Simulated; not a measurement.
System: CHBFI.

Input file:

```
crystal:
  periodic: [false, false, false]
  atoms:
    - {symbol: C, position_ang: [-1.128191, -0.910381, -2.027469]}
    - {symbol: B, position_ang: [0.104556, -1.347113, -1.507485]}
    - {symbol: F, position_ang: [-1.320473, 0.069985, -2.919610]}
    - {symbol: I, position_ang: [1.797777, -2.096964, -0.659778]}
    - {symbol: H, position_ang: [-2.057438, -1.394618, -1.696263]}
basis:
  gaussian: {orbitals: def2-TZVPD}
magnetization: {spin_polarized: false}
hamiltonian: {xc: pbe0}
output: {forces: true, orbitals: {seedname: orbitals}}
```

Launched as:

```sh
dft run input.yaml --threads 1 --pin off --max-ram 2610MiB --events-out events.jsonl --progress --plain --runs-dir runs
```

Geometry: PBE0-D3(BJ)/def2-SVP; core potentials replace the inner electrons of I.

Method: isolated molecule in a Gaussian basis; Kohn-Sham density functional theory, functional PBE0.

**What can the converged electron density and electron localisation function tell about the bonding?**

C–F (1.34 Å): the density is about 2.3 e/Å³ at the midpoint; the ELF peaks at about 0.85 between the atoms (a polar covalent bond).
C–B (1.41 Å): ρ is about 1.8 e/Å³ halfway; the ELF peaks at about 0.95 between the atoms; localised, covalent bonding.
B–I (2.04 Å): ρ is about 0.97 e/Å³ halfway; the ELF peaks at about 0.90 between the atoms, as expected for localised, covalent bonding.
C–H (1.10 Å): ρ at the midpoint is about 2 e/Å³; the ELF climbs to about 1 towards the hydrogen, as it does in any bond to H (a covalent bond by its length).

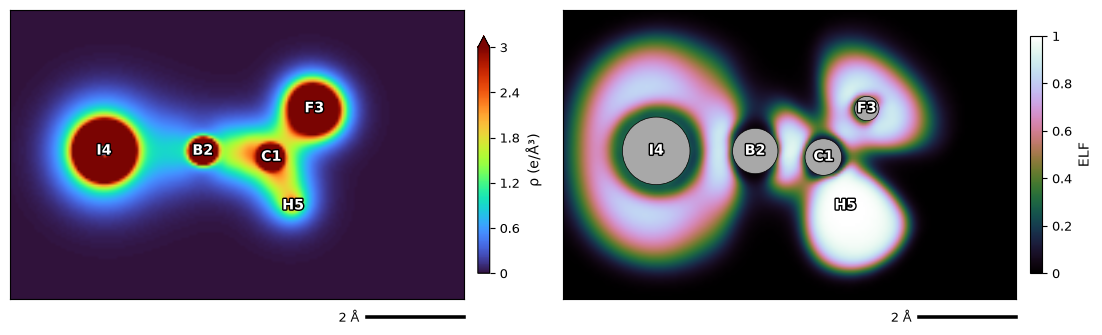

Computed electron density and electron localisation function on the molecular plane, in this order. Grey discs cover the atomic cores in the ELF map. 

Cost: the run behind this (5 atoms in its input) took 6 s of wall time on one thread of Arm Neoverse V2. The host was shared, so the time is rough. The program was a development build.
